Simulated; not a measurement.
```sh
dft run in.yaml --threads 2 --pin off --events-out ev --progress --plain --max-ram 4352MiB
```

```yaml
crystal:
  periodic: [false, false, false]
  atoms:
    - {symbol: B, position_ang: [1.089795, -0.918482, 1.079085]}
    - {symbol: C, position_ang: [0.568689, -0.939040, -0.210042]}
    - {symbol: O, position_ang: [-0.267007, -0.185014, -0.963535]}
    - {symbol: Al, position_ang: [-1.094349, 1.241538, -0.548553]}
    - {symbol: H, position_ang: [1.610671, -1.044354, 2.124000]}
    - {symbol: H, position_ang: [0.964772, -1.823461, -0.734527]}
    - {symbol: H, position_ang: [-2.000171, 1.877256, -1.667202]}
    - {symbol: H, position_ang: [-0.872401, 1.791560, 0.920775]}
basis:
  gaussian: {orbitals: def2-TZVPP}
hamiltonian: {xc: pbe, dispersion: d4}
```

What structure does this define?

Formula CH4AlBO. The point group is Cs. All atoms lie on one plane. Coordination, clear cases only: 1 C trigonal planar; 1 O bent; 1 Al trigonal planar.

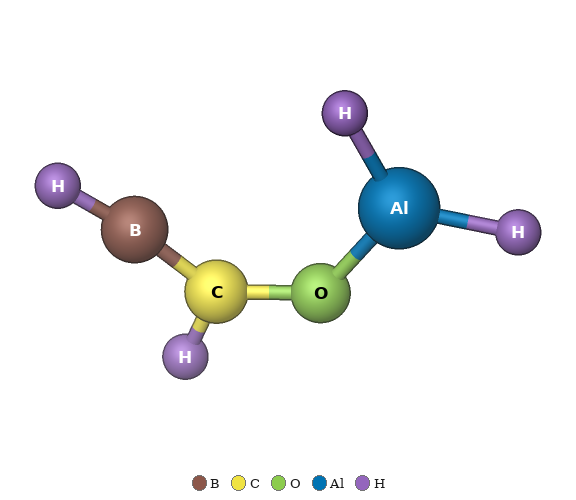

Run time: the PBE-D4/def2-TZVPP run behind this (8 atoms in its input) took 1.8 s of wall time on 2 threads of Arm Neoverse V2. The host was shared, so the time is rough. The program was a development build.
